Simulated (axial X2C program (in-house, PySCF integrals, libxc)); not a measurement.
# MtH: relativistic diatomic calculation

System: MtH, single determinant with M_S = 1 and |Λ| = 0.
Method: BLYP, spin-free X2C-1e, Mt dyall-cv3z, H dyall-v3z (cores contracted) (axial X2C program (in-house, PySCF integrals, libxc)).

### The input
```
{"zs": [109, 1], "q": 0, "bas": ["dyall-cv3z", "dyall-v3z"], "levels": ["PBE0", "HF", "TPSS", "PBE", "BLYP"], "cc": true, "r0": 1.61, "thr": -2.0, "nmax": 140}
```

The line is the task of a batch: nuclear charges, charge, bases, the levels to run, a first guess of the distance and further settings. This report covers BLYP without spin-orbit coupling. The log is that of the reference distance 1.604 Å.

The run was one of a batch that the task file lists, launched with:
```bash
python <driver script> task.json out
```

### Output
```
spin-free X2C-1e  BLYP
basis functions 238  fitting functions 1036  grid points 5061
iter        total energy     max residual
   1     -43691.601629297     5.43e-01
   2     -43691.607722201     1.35e-02
   3     -43691.602062226     2.52e-02
   4     -43691.609791746     1.98e-03
   5     -43691.609770867     2.93e-03
   6     -43691.609889812     7.36e-04
   7     -43691.609896064     6.63e-05
   8     -43691.609896082     4.45e-05
   9     -43691.609896100     7.65e-06
  10     -43691.609896101     1.66e-06
converged
one-electron -58911.29212479  Coulomb 15866.08190403  exact exchange 0.00000000  xc functional -682.35997209  nuclear repulsion 35.96029675
```

### The points of the curve

| R (Å) | E (hartree) | dipole (D; origin at the first atom, positive when the second is positive) | highest filled (eV) | lowest empty (eV) |
| --- | --- | --- | --- | --- |
| 1.395 | −43691.588493 | −0.48 | −5.18 | −4.73 |
| 1.460 | −43691.601270 | −0.47 | −5.16 | −4.74 |
| 1.508 | −43691.606732 | −0.46 | −5.16 | −4.76 |
| 1.556 | −43691.609414 | −0.45 | −5.15 | −4.77 |
| 1.604 | −43691.609896 | −0.44 | −5.15 | −4.78 |
| 1.660 | −43691.608287 | −0.43 | −5.15 | −4.79 |
| 1.716 | −43691.604893 | −0.43 | −5.16 | −4.81 |
| 1.788 | −43691.598663 | −0.42 | −5.17 | −4.83 |
| 1.877 | −43691.589226 | −0.42 | −5.18 | −4.86 |
| 2.005 | −43691.573813 | −0.43 | −5.22 | −4.91 |
| 2.181 | −43691.552628 | −0.46 | −5.26 | −4.97 |
| 2.406 | −43691.530571 | −0.43 | −5.28 | −5.03 |

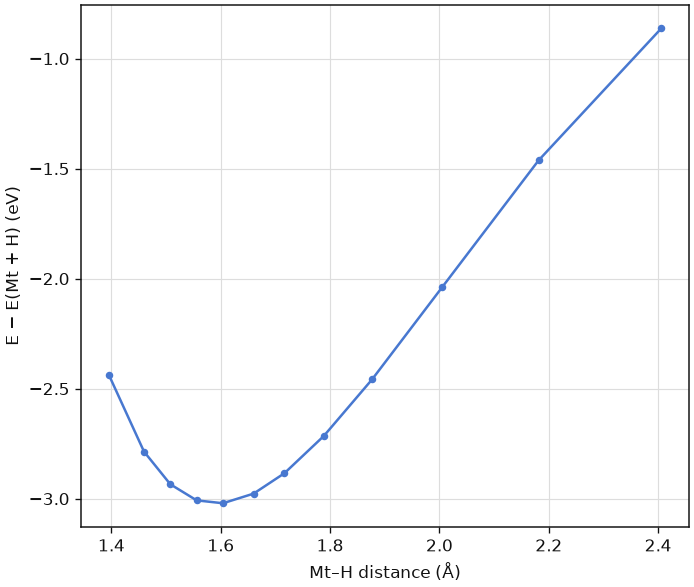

Figure 1. Energy at 12 bond lengths, for one set of occupations held fixed; the line joins the points. A polynomial of degree 6 through 9 points gives rₑ = 1.592 Å, ωₑ = 2422 cm⁻¹, ωₑxₑ = 43 cm⁻¹ and Bₑ = 6.626 cm⁻¹. The minimum lies 3.02 eV below Mt + H, each computed as one determinant at the same level.

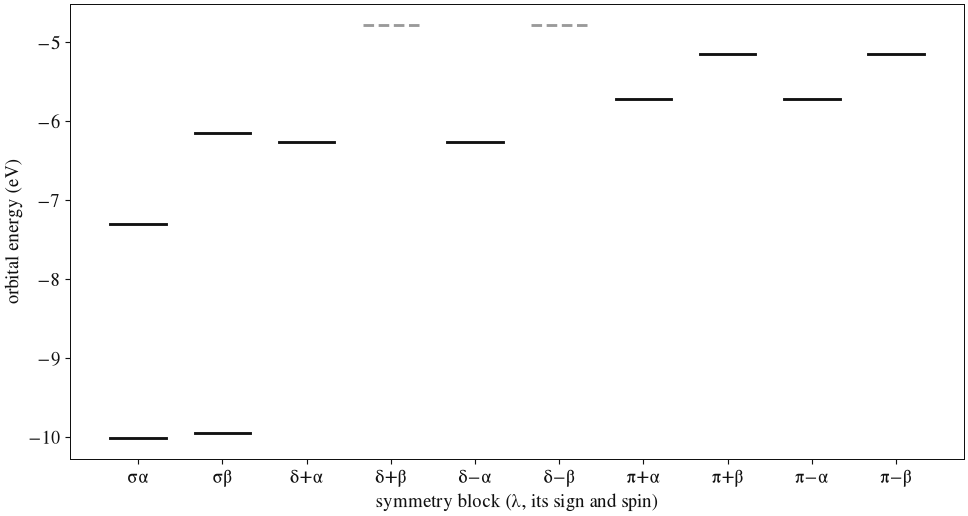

Figure 2. Orbital energies near the frontier at 1.60 Å, filled (solid) and empty (dashed); a label such as π−α means λ = −1 and α spin. The highest filled orbital (π−β; 95 % Mt d, 4 % H p) lies at −5.15 eV, the lowest empty one (δ−β; 100 % Mt d) at −4.78 eV.

### Key numbers

```
                    quantity                                                                  value
                     outcome                                                              converged
              bond length rₑ                                                                1.592 Å
                          ωₑ                                                              2422 cm⁻¹
       energy at the minimum                                                   −43691.60996 hartree
   depth below the fragments                                                                3.02 eV
largest ⟨S²⟩ along the curve                                                                   2.33
                    hardware  2 threads of Arm Neoverse V2, 24 GiB of memory available, shared host
                   wall time                                                 3.8 s (CPU time 7.7 s)
```

### Notes

⟨S²⟩ reaches 2.33 where a pure state of this multiplicity has 2.00, so the determinant is spin-contaminated.
